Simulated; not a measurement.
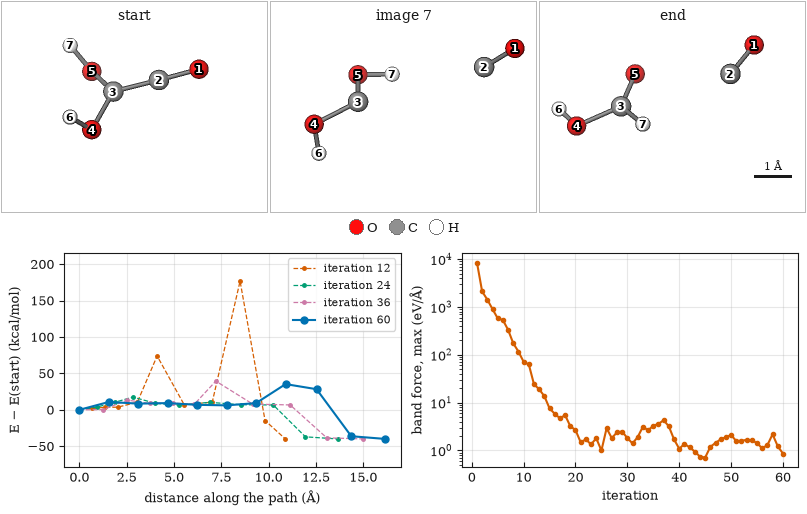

A nudged-elastic-band calculation for C₂H₂O₃. Images are numbered from 0 (start) to 10 (end). The plot follows the band through its iterations. A ball-and-stick model, seen from a free direction.

Level of theory: RKS PBE0-D4/6-31G* in the program. Run with 9 movable images; climbing image; force threshold 0.03 eV/Å; iteration limit 60; starting path through a guess of the saddle point.

Question: How did the profile develop, and is the result final?

Answer: The result isn't final. The band hadn't converged when the run stopped after 60 iterations. The largest component of the band force went from 8600 to 0.86 eV/Å. The barrier read from it is provisional: over the last two iterations the highest image moved from 34.7 kcal/mol to 35.3 kcal/mol. The first iteration put the highest image at 30772.0 kcal/mol. Forward barrier 35.3 kcal/mol, backward barrier 75.3 kcal/mol, with image 7 at the top; the reaction energy is −40.0 kcal/mol.

The run took 20 min on 1 thread of Arm Neoverse V1, on a shared host, peak memory 0.17 GiB.
